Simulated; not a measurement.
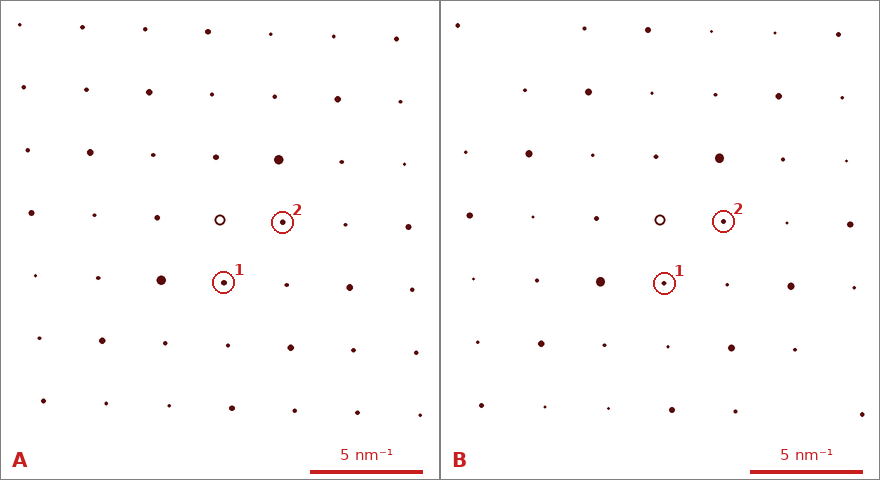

Kinematic electron diffraction patterns (120 kV, B = 0.5 Å², same scale) along [001] of the run's own cell, for the start and the end of one relaxation of GaSb2 with the program, DFT PBE, scalar-relativistic, plane waves, PAW. k mesh 18×18×18. The start is a generated model structure, and the relaxation ends in the nearest stationary point of its symmetry, not necessarily the ground state. Spot 1 is -1 0 0 and spot 2 is 0 -1 0 in both.

Start structure:

```yaml
crystal:
  lattice:
    - [-1.83393, 1.83393, 5.96711]
    - [1.83393, -1.83393, 5.96711]
    - [1.83393, 1.83393, -5.96711]
  atoms:
    - { symbol: Ga, position: [0.00000, 0.00000, 0.00000] }
    - { symbol: Sb, position: [0.34000, 0.34000, 0.00000] }
    - { symbol: Sb, position: [0.66000, 0.66000, 0.00000] }
```

**Which pattern belongs to the start structure, and which to the relaxed one?**

B is the start: its cell gives d(1) = 3.506 Å, d(2) = 3.506 Å and an angle of 85.0°. A is the relaxed structure, with d(1) = 3.540 Å (+1.0 %), d(2) = 3.540 Å (+1.0 %) and 84.2°.

**Name reflections whose intensity changes strongly on relaxation.**

0 1 0 goes from 4.9 to 12 % of the strongest spot.

**Summarise the relaxation behind the change.**

The volume changed by -3.2 % to 25.91 Å³ an atom; with the mean shift removed, the atoms moved by up to 0.32 Å relative to the cell; the space group stayed I4/mmm (No. 139); the free energy fell by 51 meV an atom. Relaxed cell: a = 6.172 Å, b = 6.172 Å, c = 6.172 Å, α = 144.80°, β = 144.80°, γ = 50.63°.

Cost: the PBE cell relaxation behind this (3 atoms in its input) took 5.4 min on one thread of Intel Xeon 6975P-C (Granite Rapids), with a peak memory of 1 GiB. Command: `dft run input.yaml --threads 1 --pin off --max-ram 2560MiB --backend cpu --events-out ev --progress --plain --runs-dir out`. The host was shared with other jobs. The program was a development build.
